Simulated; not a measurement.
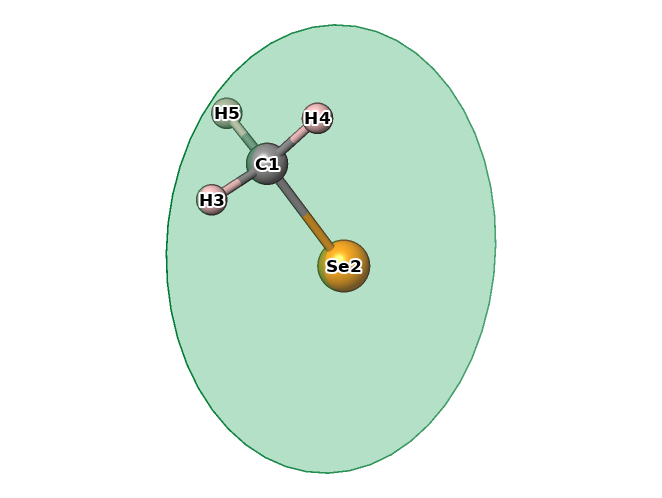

A disc through the centre of mass is drawn in. Distant atoms are faded towards the background colour. Charge −1, singlet. Computed geometry: PBE0-D4/def2-TZVPD optimisation. No frequency run is at hand to confirm it as a minimum.

Is the plane of the disc a mirror plane of the structure?

Answer. Yes. The reflection leaves C1, Se2, H3 in place and moves H4 ↔ H5. The point group is C3v.

Timing: the PBE0-D4/def2-TZVPD relaxation behind this (5 atoms in its input) took 10 s on 2 threads of Arm Neoverse V2. The host was shared, and the program was a development build.
